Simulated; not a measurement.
## Electronic structure of C2H7NSi2 in real space

Input

```
crystal:
  periodic: [false, false, false]
  atoms:
    - { symbol: C, position_ang: [2.6927, -1.3434, 0.3219] }
    - { symbol: C, position_ang: [1.9742, -0.3814, 0.2942] }
    - { symbol: Si, position_ang: [0.8626, 1.1285, 0.2504] }
    - { symbol: Si, position_ang: [-1.361, 0.4394, 0.1597] }
    - { symbol: "N", position_ang: [-1.7672, -0.5602, -1.1616] }
    - { symbol: H, position_ang: [3.3356, -2.1937, 0.3451] }
    - { symbol: H, position_ang: [1.0852, 1.9514, 1.4715] }
    - { symbol: H, position_ang: [1.1982, 1.9695, -0.9318] }
    - { symbol: H, position_ang: [-2.2855, 1.595, 0.0967] }
    - { symbol: H, position_ang: [-1.7123, -0.3647, 1.3528] }
    - { symbol: H, position_ang: [-2.7556, -0.7963, -1.1092] }
    - { symbol: H, position_ang: [-1.2668, -1.4441, -1.0897] }
basis:
  gaussian:
    orbitals: def2-TZVP
hamiltonian:
  xc: pbe
output:
  orbitals: {}
```

Command:

```sh
python energy.py
```

Computed with an electronic-structure code, SCF PBE, Gaussian basis.

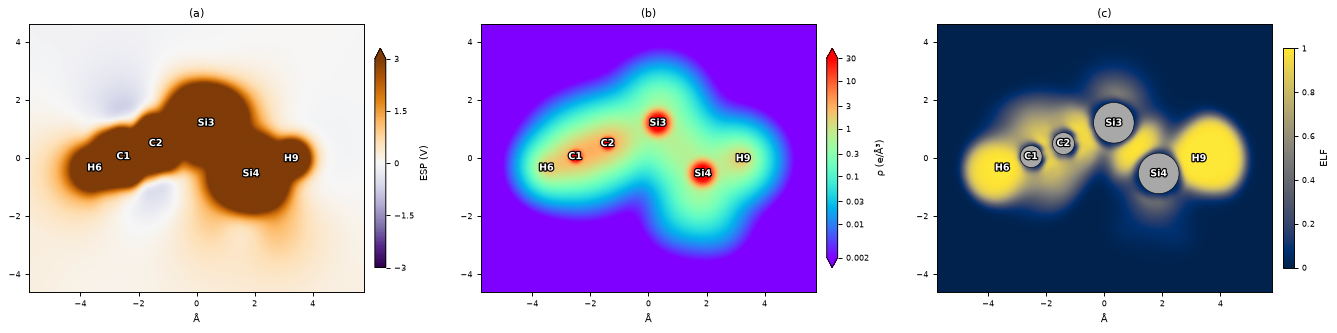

Figure 1. (a) molecular electrostatic potential; (b) electron density; (c) ELF on the plane of atoms C2, Si3 and Si4. Grey discs cover the atomic cores in the ELF map.

### Interpret the plot.

The section cuts through C, Si and H sites. C–C (1.20 Å): the density is about 2.9 e/Å³ at the midpoint; the ELF peaks at about 0.85 between the atoms (a short, multiple covalent bond). C–Si (1.88 Å): the density is about 0.89 e/Å³ at the midpoint; the ELF peaks at about 0.95 between the atoms; a covalent bond. Si–Si (2.33 Å): the density is about 0.64 e/Å³ at the midpoint; the ELF peaks at about 1 between the atoms, as expected for a shared electron pair. C–H (1.07 Å): ρ is about 2.1 e/Å³ halfway; the ELF climbs to about 1 towards the hydrogen, as it does in any bond to H (an ordinary covalent bond to hydrogen). Si–H (1.48 Å): ρ at the midpoint is about 0.81 e/Å³; the ELF climbs to about 1 towards the hydrogen. In this plane, outside the dense part of the molecule, the potential is most negative (−0.7 V) near C1.

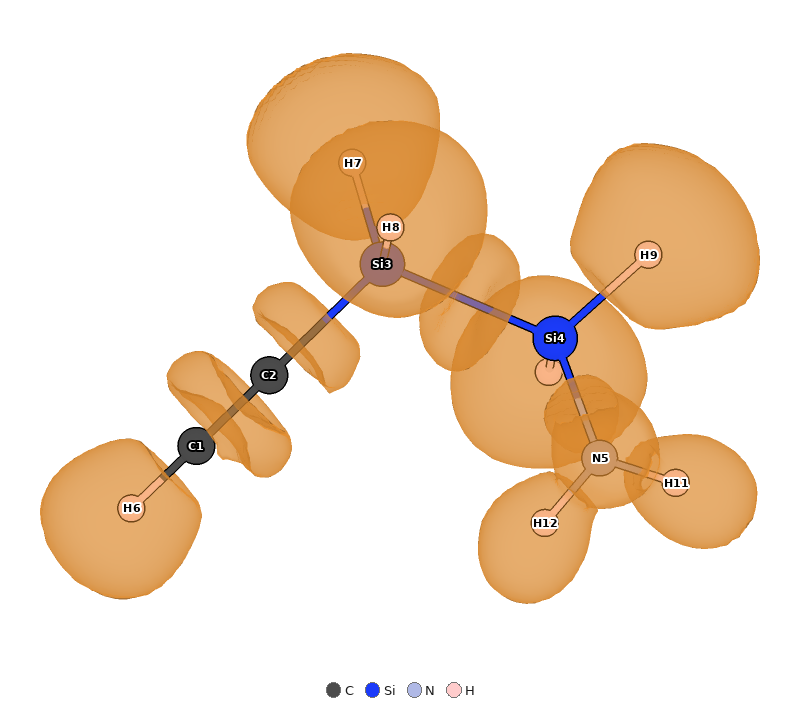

Figure 2. Isosurface of the ELF at 0.8 (orange), seen across its widest extent. Core shells and regions of very low density are left out.

### Describe the localisation domains.

The surface consists of one region between bonded C–C atoms (shared pairs), one region between bonded C–Si atoms (shared pairs), one region between bonded Si–Si atoms (shared pairs), five regions around hydrogen nuclei and one joined region spread over several atoms (H, N), in which their bonds and any lone pairs are merged. Along the contacts the grid gives the following. Si–N (1.71 Å): the ELF peaks at about 0.90 between the atoms (a polar covalent bond).

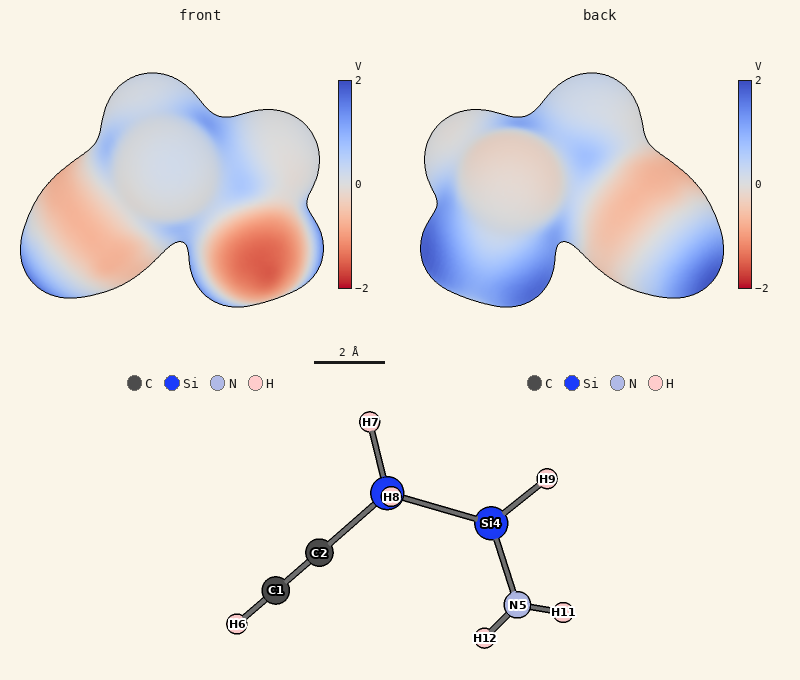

Figure 3. The molecular electrostatic potential painted on the density surface at 0.002 e/bohr³, seen from the front and from behind; red is negative and blue positive. The bare structure is drawn below in the same view.

### Where is the surface potential most negative and most positive?

The most negative region (about −1.5 V, or −35 kcal/mol for a unit charge) lies over N5, the most positive (about +1.8 V, or +42 kcal/mol for a unit charge) over H6 and H11. N5 is a likely acceptor of a hydrogen bond.

Time and hardware: the run behind this (12 atoms in its input) needed 4.5 s of wall time on one thread of Intel Xeon Platinum 8375C (Ice Lake). The host was shared, and the program was a development build.
